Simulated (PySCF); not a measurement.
# C12H14I2Mo: excited-state calculation

The run: excited-state calculation of C12H14I2Mo (Mo(C5H4Me)2I2). Method and program: TDDFT PBE0/def2-SVPD, vertical, gas phase, core orbitals frozen in the response (PySCF 2.14.0).

The geometry comes from this level: PBE0-D3(BJ)/def2-SVP. It belongs to a series of runs on one base structure; here: ligand (both): Cl to I.

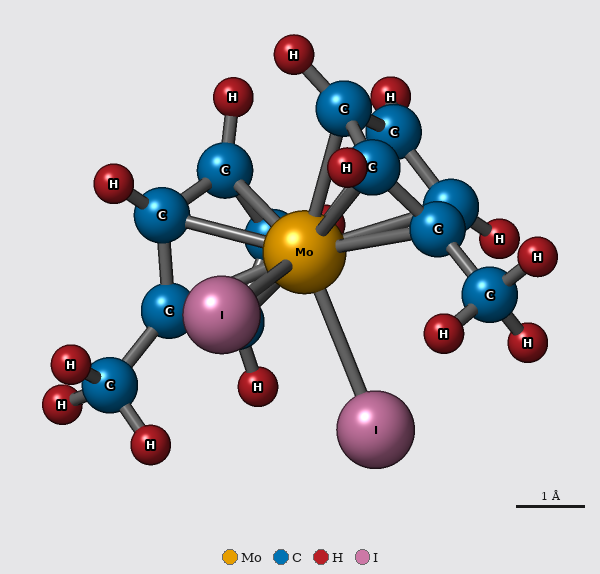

Figure 1. The input geometry (ball-and-stick view, seen at a tilt). Sticks mark near contacts. Bond lengths as drawn: C–C 1.40 to 1.49 Å, C–H 1.09 to 1.10 Å, C–Mo 2.25 to 2.40 Å and I–Mo 2.82 to 2.83 Å.

### The input
```
{"job": {"kind": "uv", "xc": "PBE0", "basis": "def2-SVPD", "ip": false, "nstates": 10}, "charge": 0, "multiplicity": 1}
Mo    -0.042074     0.001749     0.003152
C      0.312564     0.053178     2.332941
C      1.552155     0.373686     3.093571
C     -0.741273     0.947526     1.938909
C     -1.789975     0.150305     1.407236
C     -1.390869    -1.226024     1.445177
C     -0.116972    -1.271140     2.031618
H      2.414993    -0.163493     2.672650
H      1.421181     0.055231     4.140969
H      1.772916     1.446693     3.072472
H     -0.750446     2.024669     2.091025
H     -2.753819     0.525750     1.071508
H     -1.966712    -2.084821     1.105474
H      0.469408    -2.169838     2.202576
C      0.229702    -0.050733    -2.339772
C      1.448016    -0.334077    -3.147944
C     -0.779863    -0.974841    -1.901723
C     -1.832704    -0.206712    -1.335275
C     -1.478001     1.181112    -1.394409
C     -0.228993     1.261026    -2.029113
H      2.306618     0.239287    -2.768116
H      1.261352    -0.031850    -4.191786
H      1.709192    -1.397961    -3.127253
H     -0.759468    -2.053007    -2.045016
H     -2.771524    -0.609788    -0.962825
H     -2.067303     2.024828    -1.040282
H      0.324720     2.175509    -2.224223
I      2.034293     1.913218     0.093141
I      2.093346    -1.841654    -0.164133
```

The first line tells a small driver script what to run in PySCF; the rest is the geometry in Å.

Run on 2 CPU threads, shared host.

Run as:
```bash
OMP_NUM_THREADS=2 python <driver script> task.json out
```

### Output
```
coarse grid: 120992 points
cycle   1  E = -1118.8227690641  dE = -6.051e+01  |g| = 6.246e+00  |ddm| = 6.209e+01
cycle   2  E = -1059.0534060486  dE =  5.977e+01  |g| = 1.353e+01  |ddm| = 3.402e+02
cycle   3  E = -1123.4841813142  dE = -6.443e+01  |g| = 3.715e+00  |ddm| = 3.411e+02
cycle   4  E = -1105.7791395286  dE =  1.771e+01  |g| = 8.075e+00  |ddm| = 1.052e+02
cycle   5  E = -1127.9692982100  dE = -2.219e+01  |g| = 1.502e+00  |ddm| = 9.349e+01
cycle   6  E = -1128.2224198886  dE = -2.531e-01  |g| = 1.094e+00  |ddm| = 9.481e+00
cycle   7  E = -1128.5659485940  dE = -3.435e-01  |g| = 2.505e-01  |ddm| = 4.890e+00
cycle   8  E = -1128.5700406372  dE = -4.092e-03  |g| = 2.656e-01  |ddm| = 2.335e+00
cycle   9  E = -1128.5864229891  dE = -1.638e-02  |g| = 4.207e-02  |ddm| = 8.734e-01
cycle  10  E = -1128.5868449299  dE = -4.219e-04  |g| = 1.525e-02  |ddm| = 3.523e-01
cycle  11  E = -1128.5869010314  dE = -5.610e-05  |g| = 3.659e-03  |ddm| = 8.814e-02
cycle  12  E = -1128.5869050491  dE = -4.018e-06  |g| = 9.619e-04  |ddm| = 2.754e-02
final grid: 252200 points
cycle  13  E = -1128.5867861123  dE = -9.228e-07  |g| = 1.423e-03  |ddm| = 1.038e-01
cycle  14  E = -1128.5867848781  dE =  1.234e-06  |g| = 2.689e-03  |ddm| = 2.127e-02
cycle  15  E = -1128.5867863308  dE = -1.453e-06  |g| = 1.145e-03  |ddm| = 1.361e-02
cycle  16  E = -1128.5867866320  dE = -3.012e-07  |g| = 2.013e-04  |ddm| = 3.483e-03
cycle  17  E = -1128.5867866421  dE = -1.009e-08  |g| = 5.134e-05  |ddm| = 1.258e-03
cycle  18  E = -1128.5867866434  dE = -1.317e-09  |g| = 1.896e-05  |ddm| = 5.316e-04
cycle  19  E = -1128.5867866436  dE = -1.801e-10  |g| = 7.283e-06  |ddm| = 2.267e-04
```

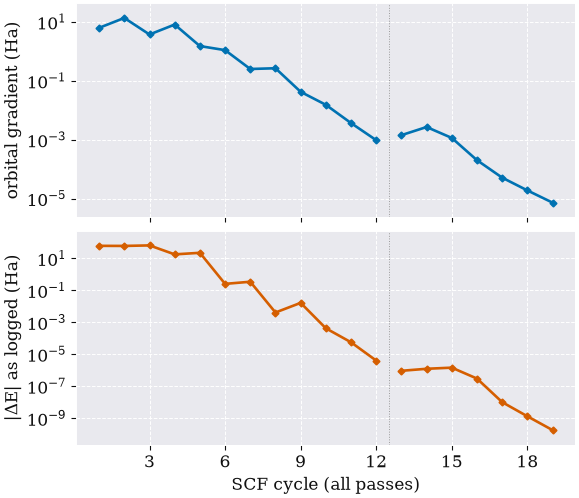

Figure 2. Convergence of the self-consistent field: orbital gradient and size of the energy change against the SCF cycle. The dotted line marks the change from a coarse to the final integration grid. The first 12 cycles use a coarse grid, the final grid takes over at cycle 13, and the field converges after 19 cycles in all.

```
converged SCF energy = -1128.5867866436

Static polarisability (au): isotropic 234.638, principal 223.449 236.304 244.160

Singlet excitations
state   eV       nm        f      main configurations
  1   1.8101    685.0   0.00121   H->L 0.95
  2   2.3494    527.7   0.00005   H->L+1 0.94
  3   2.4677    502.4   0.00140   H->L+2 0.96
  4   2.8464    435.6   0.00031   H-1->L 0.97
  5   2.9074    426.4   0.00135   H->L+3 0.89
  6   3.1681    391.4   0.00009   H-2->L 0.96
  7   3.2670    379.5   0.00004   H-3->L 0.94
  8   3.3312    372.2   0.00273   H-1->L+1 0.97
  9   3.5388    350.4   0.00000   H-1->L+2 1.00
 10   3.6907    335.9   0.00001   H-2->L+1 0.94

Triplet excitations (Tamm-Dancoff, eV): 1.4650 1.8100 1.9587 2.3962
```

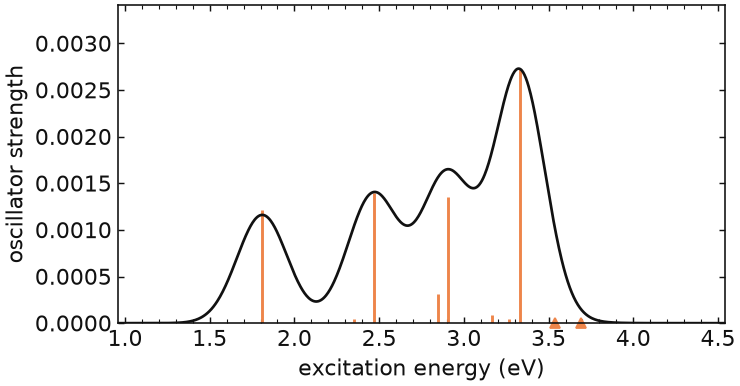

Figure 3. Computed excitations as sticks (degenerate states added up, dark ones marked on the axis), with a Gaussian envelope of 0.35 eV full width at half maximum, scaled to the tallest. Of the 10 states the lowest lies at 1.81 eV (f = 0.001); the strongest line is at 3.33 eV, or 372 nm (f = 0.003).

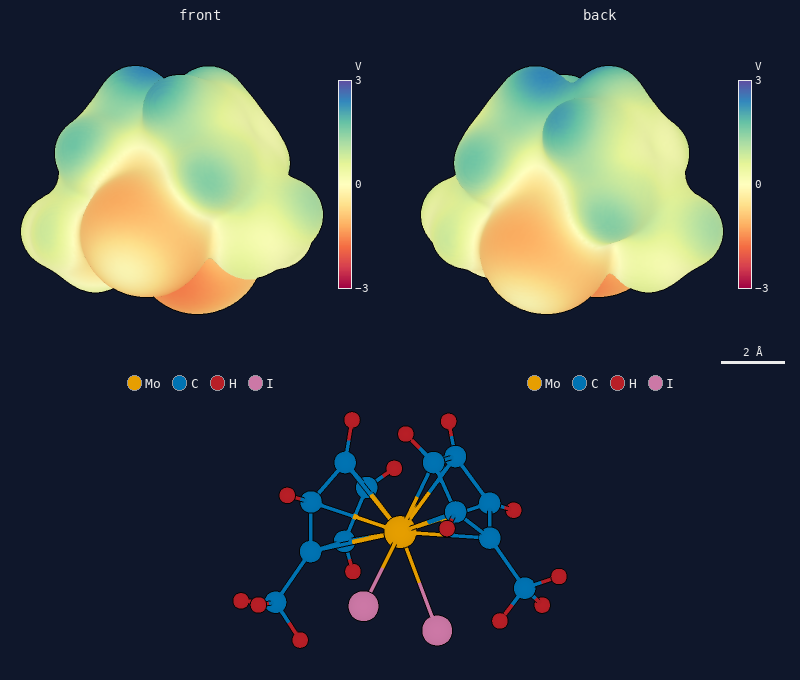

Figure 4. The molecular electrostatic potential painted on the density surface at 0.004 e/bohr³, seen at a tilt and from behind; red is negative and blue positive. The bare structure is drawn below in the same view. A positive charge is drawn to the negative regions and a negative charge to the positive ones. Its dipole moment is 7.05 D.

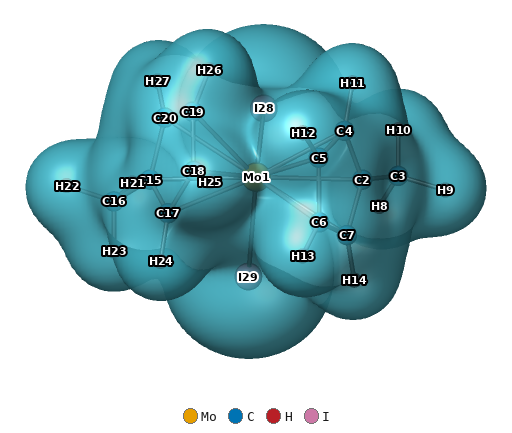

Figure 5. Isosurface of the electron density at 0.05 e/Å³ (cyan), seen from the side. At this value the surface is in one piece. On the grid the lowest density along these lines, outside the cores, is 2 e/Å³ (C–C, 1.40 Å), 0.58 e/Å³ (C–Mo, 2.25 Å), 0.36 e/Å³ (Mo–I, 2.82 Å) and 1.9 e/Å³ (C–H, 1.09 Å).

### Key numbers

| quantity | value |
| --- | --- |
| outcome | converged |
| total energy | −1128.586787 hartree |
| HOMO | −5.37 eV |
| LUMO | −1.86 eV |
| dipole moment | 7.05 D |
| mean polarisability | 234.64 a.u. |
| lowest singlet excitation | 1.81 eV |
| wall time | 2.8 min (CPU time 6.2 min) |
| peak memory | 4.1 GiB |

### Remarks

Spin–orbit coupling is left out, which matters for the heavy atoms.

Hardware used: 2 threads of AMD EPYC 9R45. The machine was shared with other jobs.
